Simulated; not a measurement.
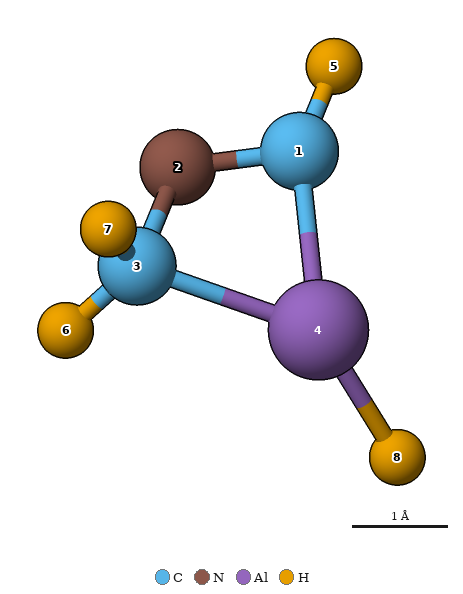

The input geometry (ball-and-stick view, seen at a tilt; atoms are numbered from 1 in the order of the input). Sticks mark near contacts. Bond lengths as drawn: Al–C 2.02 to 2.03 Å, Al–H 1.71 Å, C–H 1.06 to 1.10 Å and C–N 1.30 to 1.52 Å.

## Run report: C2H4AlN, molecular dynamics (part 1 of 3)

The run: molecular dynamics of C2H4AlN. Method and program: UKS B3LYP-D4/6-31G.

It belongs to a series of runs on one base structure; here: dynamics from the last frame of an earlier run. Figures and captions count atoms from 1; the log counts them from 0 in places.

The input:
```yaml
crystal:
  periodic: [false, false, false]
  atoms:
    - { symbol: C, position_ang: [-1.011242, 0.593324, -0.668738] }
    - { symbol: "N", position_ang: [-0.210899, 1.193298, 0.169171] }
    - { symbol: C, position_ang: [0.995803, 0.275097, 0.317949] }
    - { symbol: Al, position_ang: [-0.303679, -1.217538, -0.129017] }
    - { symbol: H, position_ang: [-1.79937, 1.2735, -1.025853] }
    - { symbol: H, position_ang: [1.421343, 0.239494, 1.291173] }
    - { symbol: H, position_ang: [1.799308, 0.441475, -0.385713] }
    - { symbol: H, position_ang: [-1.091474, -2.505282, 0.683709] }
magnetization:
  spin_polarized: true
basis:
  gaussian: { orbitals: "6-31G" }
hamiltonian:
  xc: b3lyp
  dispersion: d4
md:
  timestep: 0.5
  n_steps: 166
  ensemble: nvt_nose_hoover
  temperature: 500.0
  initial_velocities: maxwell_boltzmann
  seed: 556265
  nose_hoover: { tau: 100.0, chain_length: 1 }
  temperature_schedule:
    - { n_steps: 41, end_temperature: 500.0 }
    - { n_steps: 125, end_temperature: 125.0 }
```

Run on 1 thread of Arm Neoverse V1, 24 GiB of memory available, shared host.

Launch command:
```bash
dft run input.yaml --threads 1 --pin off --max-ram 2048MiB --backend cpu --events-out ev --progress --plain --runs-dir out
```

Log:
```
Engine: dft, aarch64-unknown-linux-gnu
Functional definition: B3LYP
  parameter a0 = 0.2
  parameter ax = 0.72
  parameter ac = 0.81
  exchange = (1 - a0 - ax)*slater_x + ax*b88_x + a0*exact_x
  correlation = (1 - ac)*vwn_rpa_c + ac*lyp_c
701 factors; integrals over basis functions are off by at most 1.9e-4 eV
mean field evaluation 1: about -10215.4398 eV, gradient 3.4e1 eV
mean field evaluation 2: about -10178.4082 eV, gradient 7.9e1 eV
mean field evaluation 4: about -10221.9607 eV, gradient 6.2e0 eV
mean field evaluation 8: about -10222.1718 eV, gradient 2.5e-1 eV
mean field -10222.17218616 eV, -375.6578990044 hartree, gradient 2.9e-5 eV, S^2 0.000000; 0 other end points of the search recorded, 0 dependent functions left out
the calculation of the forces begins
reference -10222.17241869 eV, -375.6579075496 hartree; 18, 18 occupied and 30, 30 virtual orbitals, 701 factors
md step     0: t =     0.00 fs  T =   500.0 K (target 500.0 K)  F+E_penalty+E_count = -10222.40978605 eV  E_kin = 0.387780 eV  conserved = -10222.02200605 eV  (29 SCF iters)
these checks for a lower state are left out or cut short: starts, cluster_reference, orbital_swaps, neighbouring_geometries, increment
701 factors; integrals over basis functions are off by at most 1.9e-4 eV
mean field evaluation 16: about -10222.1510 eV, gradient 5.1e-1 eV
mean field -10222.14742320 eV, -375.6569889822 hartree, gradient 3.4e-5 eV, S^2 0.000000; 0 other end points of the search recorded, 0 dependent functions left out
the calculation of the forces begins
reference -10222.14765564 eV, -375.6569975243 hartree; 18, 18 occupied and 30, 30 virtual orbitals, 701 factors
md step     1: t =     0.50 fs  T =   468.7 K (target 500.0 K)  F+E_penalty+E_count = -10222.38508155 eV  E_kin = 0.363484 eV  conserved = -10222.02159752 eV  (30 SCF iters, 3 dispersion substeps)
[... from here on the SCF iterations and repeated set-up lines of each step are left out, up to the last step ...]
md step     2: t =     1.00 fs  T =   443.2 K (target 500.0 K)  F+E_penalty+E_count = -10222.36496277 eV  E_kin = 0.343710 eV  conserved = -10222.02125406 eV  (29 SCF iters, 3 dispersion substeps)
md step     3: t =     1.50 fs  T =   430.1 K (target 500.0 K)  F+E_penalty+E_count = -10222.35470765 eV  E_kin = 0.333552 eV  conserved = -10222.02115971 eV  (30 SCF iters, 3 dispersion substeps)
md step     4: t =     2.00 fs  T =   431.2 K (target 500.0 K)  F+E_penalty+E_count = -10222.35576346 eV  E_kin = 0.334393 eV  conserved = -10222.02138014 eV  (31 SCF iters, 3 dispersion substeps)
md step     5: t =     2.50 fs  T =   442.2 K (target 500.0 K)  F+E_penalty+E_count = -10222.36476181 eV  E_kin = 0.342961 eV  conserved = -10222.02181833 eV  (30 SCF iters, 3 dispersion substeps)
md step     6: t =     3.00 fs  T =   454.8 K (target 500.0 K)  F+E_penalty+E_count = -10222.37494279 eV  E_kin = 0.352686 eV  conserved = -10222.02228380 eV  (31 SCF iters, 3 dispersion substeps)
md step     7: t =     3.50 fs  T =   459.6 K (target 500.0 K)  F+E_penalty+E_count = -10222.37902904 eV  E_kin = 0.356467 eV  conserved = -10222.02260125 eV  (30 SCF iters, 3 dispersion substeps)
md step     8: t =     4.00 fs  T =   450.4 K (target 500.0 K)  F+E_penalty+E_count = -10222.37192463 eV  E_kin = 0.349292 eV  conserved = -10222.02268458 eV  (30 SCF iters, 3 dispersion substeps)
md step     9: t =     4.50 fs  T =   425.1 K (target 500.0 K)  F+E_penalty+E_count = -10222.35213254 eV  E_kin = 0.329660 eV  conserved = -10222.02253893 eV  (30 SCF iters, 3 dispersion substeps)
md step    10: t =     5.00 fs  T =   386.3 K (target 500.0 K)  F+E_penalty+E_count = -10222.32176839 eV  E_kin = 0.299624 eV  conserved = -10222.02222635 eV  (31 SCF iters, 3 dispersion substeps)
md step    11: t =     5.50 fs  T =   340.3 K (target 500.0 K)  F+E_penalty+E_count = -10222.28563232 eV  E_kin = 0.263898 eV  conserved = -10222.02183315 eV  (32 SCF iters, 3 dispersion substeps)
md step    12: t =     6.00 fs  T =   294.7 K (target 500.0 K)  F+E_penalty+E_count = -10222.24986364 eV  E_kin = 0.228536 eV  conserved = -10222.02144598 eV  (32 SCF iters, 3 dispersion substeps)
md step    13: t =     6.50 fs  T =   257.3 K (target 500.0 K)  F+E_penalty+E_count = -10222.22054700 eV  E_kin = 0.199544 eV  conserved = -10222.02114206 eV  (31 SCF iters, 3 dispersion substeps)
md step    14: t =     7.00 fs  T =   234.2 K (target 500.0 K)  F+E_penalty+E_count = -10222.20246499 eV  E_kin = 0.181646 eV  conserved = -10222.02098143 eV  (29 SCF iters, 3 dispersion substeps)
md step    15: t =     7.50 fs  T =   228.6 K (target 500.0 K)  F+E_penalty+E_count = -10222.19813418 eV  E_kin = 0.177324 eV  conserved = -10222.02099894 eV  (32 SCF iters, 3 dispersion substeps)
md step    16: t =     8.00 fs  T =   240.2 K (target 500.0 K)  F+E_penalty+E_count = -10222.20725833 eV  E_kin = 0.186284 eV  conserved = -10222.02119524 eV  (32 SCF iters, 3 dispersion substeps)
md step    17: t =     8.50 fs  T =   264.9 K (target 500.0 K)  F+E_penalty+E_count = -10222.22673563 eV  E_kin = 0.205465 eV  conserved = -10222.02153084 eV  (31 SCF iters, 3 dispersion substeps)
md step    18: t =     9.00 fs  T =   296.2 K (target 500.0 K)  F+E_penalty+E_count = -10222.25131058 eV  E_kin = 0.229695 eV  conserved = -10222.02192477 eV  (30 SCF iters, 3 dispersion substeps)
md step    19: t =     9.50 fs  T =   326.2 K (target 500.0 K)  F+E_penalty+E_count = -10222.27486235 eV  E_kin = 0.252964 eV  conserved = -10222.02226689 eV  (32 SCF iters, 3 dispersion substeps)
md step    20: t =    10.00 fs  T =   348.3 K (target 500.0 K)  F+E_penalty+E_count = -10222.29213352 eV  E_kin = 0.270127 eV  conserved = -10222.02244309 eV  (31 SCF iters, 3 dispersion substeps)
md step    21: t =    10.50 fs  T =   359.2 K (target 500.0 K)  F+E_penalty+E_count = -10222.30046734 eV  E_kin = 0.278599 eV  conserved = -10222.02238126 eV  (32 SCF iters, 3 dispersion substeps)
md step    22: t =    11.00 fs  T =   360.2 K (target 500.0 K)  F+E_penalty+E_count = -10222.30086111 eV  E_kin = 0.279357 eV  conserved = -10222.02209891 eV  (32 SCF iters, 3 dispersion substeps)
md step    23: t =    11.50 fs  T =   356.6 K (target 500.0 K)  F+E_penalty+E_count = -10222.29762939 eV  E_kin = 0.276586 eV  conserved = -10222.02172244 eV  (31 SCF iters, 3 dispersion substeps)
md step    24: t =    12.00 fs  T =   355.6 K (target 500.0 K)  F+E_penalty+E_count = -10222.29645356 eV  E_kin = 0.275783 eV  conserved = -10222.02143867 eV  (30 SCF iters, 3 dispersion substeps)
md step    25: t =    12.50 fs  T =   362.4 K (target 500.0 K)  F+E_penalty+E_count = -10222.30157886 eV  E_kin = 0.281051 eV  conserved = -10222.02138870 eV  (32 SCF iters, 3 dispersion substeps)
md step    26: t =    13.00 fs  T =   377.9 K (target 500.0 K)  F+E_penalty+E_count = -10222.31371093 eV  E_kin = 0.293090 eV  conserved = -10222.02158170 eV  (30 SCF iters, 3 dispersion substeps)
md step    27: t =    13.50 fs  T =   398.5 K (target 500.0 K)  F+E_penalty+E_count = -10222.32987316 eV  E_kin = 0.309046 eV  conserved = -10222.02189654 eV  (32 SCF iters, 3 dispersion substeps)
md step    28: t =    14.00 fs  T =   418.0 K (target 500.0 K)  F+E_penalty+E_count = -10222.34518769 eV  E_kin = 0.324205 eV  conserved = -10222.02216985 eV  (32 SCF iters, 3 dispersion substeps)
md step    29: t =    14.50 fs  T =   431.1 K (target 500.0 K)  F+E_penalty+E_count = -10222.35533411 eV  E_kin = 0.334358 eV  conserved = -10222.02228740 eV  (31 SCF iters, 3 dispersion substeps)
md step    30: t =    15.00 fs  T =   435.2 K (target 500.0 K)  F+E_penalty+E_count = -10222.35833187 eV  E_kin = 0.337552 eV  conserved = -10222.02222094 eV  (30 SCF iters, 3 dispersion substeps)
md step    31: t =    15.50 fs  T =   431.4 K (target 500.0 K)  F+E_penalty+E_count = -10222.35504752 eV  E_kin = 0.334609 eV  conserved = -10222.02201155 eV  (30 SCF iters, 3 dispersion substeps)
md step    32: t =    16.00 fs  T =   423.7 K (target 500.0 K)  F+E_penalty+E_count = -10222.34862006 eV  E_kin = 0.328592 eV  conserved = -10222.02173341 eV  (30 SCF iters, 3 dispersion substeps)
md step    33: t =    16.50 fs  T =   417.4 K (target 500.0 K)  F+E_penalty+E_count = -10222.34333166 eV  E_kin = 0.323706 eV  conserved = -10222.02146358 eV  (29 SCF iters, 3 dispersion substeps)
md step    34: t =    17.00 fs  T =   417.9 K (target 500.0 K)  F+E_penalty+E_count = -10222.34339196 eV  E_kin = 0.324099 eV  conserved = -10222.02126573 eV  (30 SCF iters, 3 dispersion substeps)
md step    35: t =    17.50 fs  T =   429.2 K (target 500.0 K)  F+E_penalty+E_count = -10222.35191059 eV  E_kin = 0.332838 eV  conserved = -10222.02118406 eV  (31 SCF iters, 3 dispersion substeps)
md step    36: t =    18.00 fs  T =   452.8 K (target 500.0 K)  F+E_penalty+E_count = -10222.37017663 eV  E_kin = 0.351194 eV  conserved = -10222.02124115 eV  (29 SCF iters, 3 dispersion substeps)
md step    37: t =    18.50 fs  T =   487.7 K (target 500.0 K)  F+E_penalty+E_count = -10222.39729131 eV  E_kin = 0.378272 eV  conserved = -10222.02143663 eV  (30 SCF iters, 3 dispersion substeps)
md step    38: t =    19.00 fs  T =   530.0 K (target 500.0 K)  F+E_penalty+E_count = -10222.43018515 eV  E_kin = 0.411030 eV  conserved = -10222.02174421 eV  (36 SCF iters, 3 dispersion substeps)
md step    39: t =    19.50 fs  T =   573.4 K (target 500.0 K)  F+E_penalty+E_count = -10222.46406455 eV  E_kin = 0.444731 eV  conserved = -10222.02210818 eV  (29 SCF iters, 3 dispersion substeps)
md step    40: t =    20.00 fs  T =   611.0 K (target 500.0 K)  F+E_penalty+E_count = -10222.49333073 eV  E_kin = 0.473857 eV  conserved = -10222.02244312 eV  (29 SCF iters, 3 dispersion substeps)
md step    41: t =    20.50 fs  T =   636.3 K (target 500.0 K)  F+E_penalty+E_count = -10222.51294802 eV  E_kin = 0.493473 eV  conserved = -10222.02264546 eV  (29 SCF iters, 3 dispersion substeps)
md step    42: t =    21.00 fs  T =   645.7 K (target 498.5 K)  F+E_penalty+E_count = -10222.52004715 eV  E_kin = 0.500790 eV  conserved = -10222.02262637 eV  (29 SCF iters, 3 dispersion substeps)
md step    43: t =    21.50 fs  T =   640.1 K (target 495.5 K)  F+E_penalty+E_count = -10222.51523045 eV  E_kin = 0.496426 eV  conserved = -10222.02236620 eV  (27 SCF iters, 3 dispersion substeps)
md step    44: t =    22.00 fs  T =   624.8 K (target 492.5 K)  F+E_penalty+E_count = -10222.50277283 eV  E_kin = 0.484559 eV  conserved = -10222.02195771 eV  (29 SCF iters, 3 dispersion substeps)
md step    45: t =    22.50 fs  T =   607.9 K (target 489.5 K)  F+E_penalty+E_count = -10222.48911053 eV  E_kin = 0.471434 eV  conserved = -10222.02159178 eV  (29 SCF iters, 3 dispersion substeps)
md step    46: t =    23.00 fs  T =   596.4 K (target 486.5 K)  F+E_penalty+E_count = -10222.47992986 eV  E_kin = 0.462553 eV  conserved = -10222.02145417 eV  (29 SCF iters, 3 dispersion substeps)
md step    47: t =    23.50 fs  T =   593.2 K (target 483.5 K)  F+E_penalty+E_count = -10222.47739355 eV  E_kin = 0.460024 eV  conserved = -10222.02160025 eV  (29 SCF iters, 3 dispersion substeps)
md step    48: t =    24.00 fs  T =   595.4 K (target 480.5 K)  F+E_penalty+E_count = -10222.47931643 eV  E_kin = 0.461777 eV  conserved = -10222.02191900 eV  (28 SCF iters, 3 dispersion substeps)
md step    49: t =    24.50 fs  T =   597.1 K (target 477.5 K)  F+E_penalty+E_count = -10222.48081458 eV  E_kin = 0.463120 eV  conserved = -10222.02221767 eV  (29 SCF iters, 3 dispersion substeps)
md step    50: t =    25.00 fs  T =   592.5 K (target 474.5 K)  F+E_penalty+E_count = -10222.47719654 eV  E_kin = 0.459507 eV  conserved = -10222.02234984 eV  (30 SCF iters, 3 dispersion substeps)
md step    51: t =    25.50 fs  T =   578.6 K (target 471.5 K)  F+E_penalty+E_count = -10222.46625190 eV  E_kin = 0.448765 eV  conserved = -10222.02227631 eV  (29 SCF iters, 3 dispersion substeps)
md step    52: t =    26.00 fs  T =   556.8 K (target 468.5 K)  F+E_penalty+E_count = -10222.44894853 eV  E_kin = 0.431809 eV  conserved = -10222.02204948 eV  (30 SCF iters, 3 dispersion substeps)
md step    53: t =    26.50 fs  T =   531.2 K (target 465.5 K)  F+E_penalty+E_count = -10222.42870855 eV  E_kin = 0.411968 eV  conserved = -10222.02176210 eV  (29 SCF iters, 3 dispersion substeps)
md step    54: t =    27.00 fs  T =   507.5 K (target 462.5 K)  F+E_penalty+E_count = -10222.41000905 eV  E_kin = 0.393633 eV  conserved = -10222.02150125 eV  (30 SCF iters, 3 dispersion substeps)
md step    55: t =    27.50 fs  T =   491.1 K (target 459.5 K)  F+E_penalty+E_count = -10222.39699131 eV  E_kin = 0.380884 eV  conserved = -10222.02132988 eV  (29 SCF iters, 3 dispersion substeps)
md step    56: t =    28.00 fs  T =   485.4 K (target 456.5 K)  F+E_penalty+E_count = -10222.39242076 eV  E_kin = 0.376454 eV  conserved = -10222.02128298 eV  (30 SCF iters, 3 dispersion substeps)
md step    57: t =    28.50 fs  T =   491.4 K (target 453.5 K)  F+E_penalty+E_count = -10222.39708297 eV  E_kin = 0.381121 eV  conserved = -10222.02137150 eV  (30 SCF iters, 3 dispersion substeps)
md step    58: t =    29.00 fs  T =   507.4 K (target 450.5 K)  F+E_penalty+E_count = -10222.40958040 eV  E_kin = 0.393497 eV  conserved = -10222.02158564 eV  (29 SCF iters, 3 dispersion substeps)
md step    59: t =    29.50 fs  T =   528.9 K (target 447.5 K)  F+E_penalty+E_count = -10222.42649458 eV  E_kin = 0.410196 eV  conserved = -10222.02189411 eV  (30 SCF iters, 3 dispersion substeps)
md step    60: t =    30.00 fs  T =   549.8 K (target 444.5 K)  F+E_penalty+E_count = -10222.44292249 eV  E_kin = 0.426373 eV  conserved = -10222.02223949 eV  (30 SCF iters, 3 dispersion substeps)
md step    61: t =    30.50 fs  T =   563.0 K (target 441.5 K)  F+E_penalty+E_count = -10222.45343177 eV  E_kin = 0.436674 eV  conserved = -10222.02253865 eV  (30 SCF iters, 3 dispersion substeps)
md step    62: t =    31.00 fs  T =   563.0 K (target 438.5 K)  F+E_penalty+E_count = -10222.45342519 eV  E_kin = 0.436604 eV  conserved = -10222.02268932 eV  (30 SCF iters, 3 dispersion substeps)
md step    63: t =    31.50 fs  T =   546.8 K (target 435.5 K)  F+E_penalty+E_count = -10222.44074434 eV  E_kin = 0.424090 eV  conserved = -10222.02260143 eV  (30 SCF iters, 3 dispersion substeps)
md step    64: t =    32.00 fs  T =   516.8 K (target 432.5 K)  F+E_penalty+E_count = -10222.41701122 eV  E_kin = 0.400779 eV  conserved = -10222.02224955 eV  (31 SCF iters, 3 dispersion substeps)
md step    65: t =    32.50 fs  T =   480.0 K (target 429.5 K)  F+E_penalty+E_count = -10222.38791075 eV  E_kin = 0.372268 eV  conserved = -10222.02172311 eV  (30 SCF iters, 3 dispersion substeps)
md step    66: t =    33.00 fs  T =   447.0 K (target 426.5 K)  F+E_penalty+E_count = -10222.36172342 eV  E_kin = 0.346639 eV  conserved = -10222.02121995 eV  (30 SCF iters, 3 dispersion substeps)
md step    67: t =    33.50 fs  T =   427.4 K (target 423.5 K)  F+E_penalty+E_count = -10222.34627667 eV  E_kin = 0.331511 eV  conserved = -10222.02095351 eV  (30 SCF iters, 3 dispersion substeps)
md step    68: t =    34.00 fs  T =   426.7 K (target 420.5 K)  F+E_penalty+E_count = -10222.34572047 eV  E_kin = 0.330934 eV  conserved = -10222.02102462 eV  (30 SCF iters, 3 dispersion substeps)
md step    69: t =    34.50 fs  T =   443.5 K (target 417.5 K)  F+E_penalty+E_count = -10222.35899850 eV  E_kin = 0.343924 eV  conserved = -10222.02136353 eV  (31 SCF iters, 3 dispersion substeps)
md step    70: t =    35.00 fs  T =   471.2 K (target 414.5 K)  F+E_penalty+E_count = -10222.38085714 eV  E_kin = 0.365406 eV  conserved = -10222.02179185 eV  (29 SCF iters, 3 dispersion substeps)
md step    71: t =    35.50 fs  T =   501.3 K (target 411.5 K)  F+E_penalty+E_count = -10222.40453428 eV  E_kin = 0.388793 eV  conserved = -10222.02213466 eV  (31 SCF iters, 3 dispersion substeps)
md step    72: t =    36.00 fs  T =   526.9 K (target 408.5 K)  F+E_penalty+E_count = -10222.42447135 eV  E_kin = 0.408620 eV  conserved = -10222.02229664 eV  (30 SCF iters, 3 dispersion substeps)
```

The B3LYP-D4/6-31G dynamics run behind this (8 atoms in its input) took 8.1 min of wall time on one thread of Arm Neoverse V1. The machine was shared with other jobs. The program was a development build.
